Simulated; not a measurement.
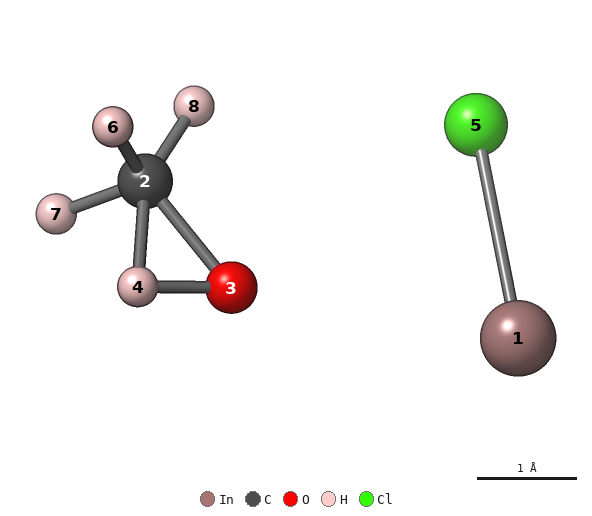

(Drawn from a calculation with the program.)

The atoms are numbered. Geometry: start.

Which bond is the longest?

Answer. In1–Cl5, 2.461 Å.

The PBE0-D4/def2-SVP run behind this (8 atoms in its input) took 34 s (wall time) on 4 threads of Arm Neoverse V2. The host was shared, and the program was a development build.
